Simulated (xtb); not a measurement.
# GFN1-xTB (ddCOSMO nitromethane) run of C2H7BSi (SMILES CB1C[SiH2]1)

Wanted: a geometry optimisation of C2H7BSi. 

The calculation is run with xtb 6.7.1.

4 further runs of the same task are left out: 1 for a known fault of the program, 3 set aside as unsound or not needed.

## (1) Starting point

C2H7BSi has 11 atoms, charge 0, and is taken as a singlet. As SMILES, `CB1C[SiH2]1`. The run starts from this shape.

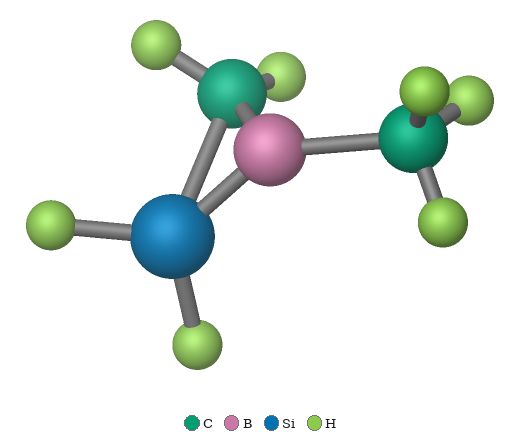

Viewed from a chosen angle; carbon teal, boron pink, silicon blue, hydrogen green.

## (2) A geometry optimisation at GFN1-xTB (ddCOSMO nitromethane)

mol.json reads:

```json
{"schema_name": "qcschema_molecule", "schema_version": 2, "symbols": ["C", "B", "C", "Si", "H", "H", "H", "H", "H", "H", "H"], "geometry": [-1.85520083, 2.75087432, -0.44911231, 0.57559924, 0.38272812, -0.26524763, 0.85462864, -1.11741395, 2.02246049, 1.68550342, -2.12582851, -1.5855936, -2.85887217, 2.44453082, -2.21978569, -3.23447413, 2.71347664, 1.07867457, -1.12176032, 4.67556038, -0.52742256, -0.6375369, -1.67303123, 3.31903938, 2.66653584, -1.45010024, 2.90415001, 4.2041682, -3.25998543, -1.5124423, 0.04081808, -3.89134293, -2.95895206], "molecular_charge": 0, "molecular_multiplicity": 1}
```

Launch:

```
$ xtb mol.json --cosmo nitromethane --opt loose --gfn 1 | tee mol.out
```

Log:

```text
* xtb version 6.7.1
[...]
      * Solvation model:               COSMO
        Solvent                        nitromethane
[...]
        Solvent mass                       6.1040E+01 g/mol
[...]
          :  # basis functions                  36          :
[...]
          :  # electrons                        22          :
[...]
          :  Hamiltonian                  GFN1-xTB          :
[...]
          :  net charge                          0          :
          :  unpaired electrons                  0          :
[...]
   *** convergence criteria satisfied after 10 iterations ***
[...]
   *** GEOMETRY OPTIMIZATION CONVERGED AFTER 9 ITERATIONS ***
[...]
   *** convergence criteria satisfied after 3 iterations ***
[...]
         ::                     SUMMARY                     ::
         :::::::::::::::::::::::::::::::::::::::::::::::::::::
         :: total energy             -11.213047172912 Eh    ::
         :: total w/o Gsasa/hb       -11.202591121076 Eh    ::
         :: gradient norm              0.003467113079 Eh/a0 ::
         :: HOMO-LUMO gap              2.689399116088 eV    ::
         ::.................................................::
         :: SCC energy               -11.365180793060 Eh    ::
         :: -> electrostatic           0.004105489791 Eh    ::
         :: -> Gsolv                  -0.011067927093 Eh    ::
         ::    -> Gelec               -0.000611875256 Eh    ::
         ::    -> Gsasa               -0.010456051836 Eh    ::
         ::    -> Ghb                  0.000000000000 Eh    ::
         ::    -> Gshift               0.000000000000 Eh    ::
         :: repulsion energy           0.155368759268 Eh    ::
         :: dispersion energy         -0.003235139120 Eh    ::
         :: halogen bond corr.         0.000000000000 Eh    ::
[...]
        11        2.0000           -0.3830736             -10.4240 (HOMO)
        12                         -0.2842400              -7.7346 (LUMO)
[...]
     #   Z sym  total        # sym  WBO       # sym  WBO       # sym  WBO
 ---------------------------------------------------------------------------
     1   6 C    3.981 --     2 B    1.003     6 H    0.979     5 H    0.965
                             7 H    0.961
     2   5 B    3.321 --     4 Si   1.110     3 C    1.072     1 C    1.003
     3   6 C    3.943 --     2 B    1.072     4 Si   0.964     8 H    0.952
                             9 H    0.882
     4  14 Si   4.093 --     2 B    1.110     3 C    0.964    10 H    0.923
                            11 H    0.917
     5   1 H    1.005 --     1 C    0.965
     6   1 H    1.004 --     1 C    0.979
     7   1 H    1.004 --     1 C    0.961
     8   1 H    0.998 --     3 C    0.952
     9   1 H    0.998 --     3 C    0.882
    10   1 H    0.995 --     4 Si   0.923
[...]
          | TOTAL ENERGY              -11.213047172912 Eh   |
          | GRADIENT NORM               0.003467113079 Eh/α |
          | HOMO-LUMO GAP               2.689399116088 eV   |
           -------------------------------------------------
[...]
```

Standard error:

```text
normal termination of xtb
```

Run time: 0.59 s. Hardware: 1 thread of Intel Xeon Platinum 8375C at 2.90GHz (Ice Lake), shared host.

The path in brief:

| step | energy from the first frame kept (eV) |
| --- | --- |
| 0 | 0.0000 |
| 1 | -1.9323 |
| 2 | -2.2526 |
| 3 | -2.3069 |
| 4 | -2.3214 |
| 5 | -2.3246 |
| 6 | -2.3275 |
| 7 | -2.3293 |
| 8 | -2.3305 |

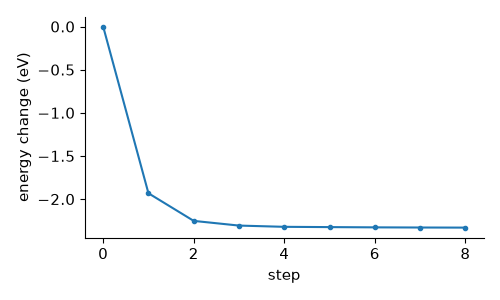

Energy along the run.

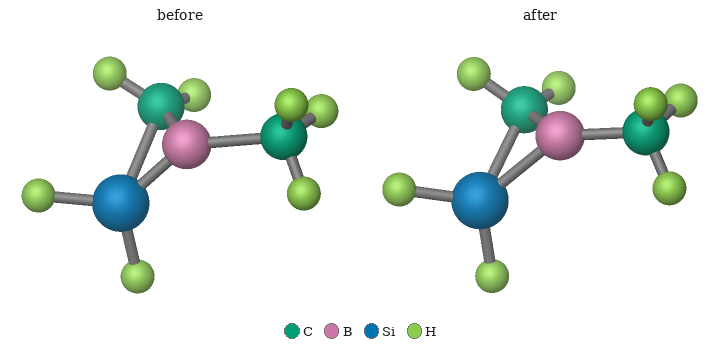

Before and after, at one scale.

After the run. Bond lengths: C1–B2 1.578 Å, B2–C3 1.585 Å, B2–Si4 1.914 Å, C3–Si4 1.967 Å, C1–H5 1.091 Å, C1–H6 1.091 Å, C1–H7 1.092 Å, C3–H8 1.090 Å, C3–H9 1.100 Å, Si4–H10 1.452 Å, Si4–H11 1.457 Å. Some angles: C1–B2–C3 127.1°, C1–B2–Si4 145.0°, C3–B2–Si4 67.6°, B2–C3–Si4 64.2°, B2–Si4–C3 48.2°, B2–C1–H5 110.9°, B2–C1–H6 113.2°, B2–C1–H7 109.2°, B2–C3–H8 122.1°, B2–C3–H9 115.6°.

## (3) Summary of results

At GFN1-xTB (ddCOSMO nitromethane):

| quantity | value |
| --- | --- |
| total energy at the end | -11.21305 Eh |
| dipole moment | 0.52 D |
| HOMO energy | -10.42 eV |
| LUMO energy | -7.73 eV |
| HOMO–LUMO gap | 2.69 eV |
| dispersion energy | -8.49 kJ/mol |
| solvent term in the energy | -29.1 kJ/mol |

What this shows: At the final geometry: Bond lengths: C1–B2 1.578 Å, B2–C3 1.585 Å, B2–Si4 1.914 Å, C3–Si4 1.967 Å, C1–H5 1.091 Å, C1–H6 1.091 Å, C1–H7 1.092 Å, C3–H8 1.090 Å, C3–H9 1.100 Å, Si4–H10 1.452 Å, Si4–H11 1.457 Å. Some angles: C1–B2–C3 127.1°, C1–B2–Si4 145.0°, C3–B2–Si4 67.6°, B2–C3–Si4 64.2°, B2–Si4–C3 48.2°, B2–C1–H5 110.9°, B2–C1–H6 113.2°, B2–C1–H7 109.2°, B2–C3–H8 122.1°, B2–C3–H9 115.6°. The optimisation took 9 steps and changed the energy by -2.330 eV. Mulliken charges run from -0.24 on C3 to +0.21 on Si4.
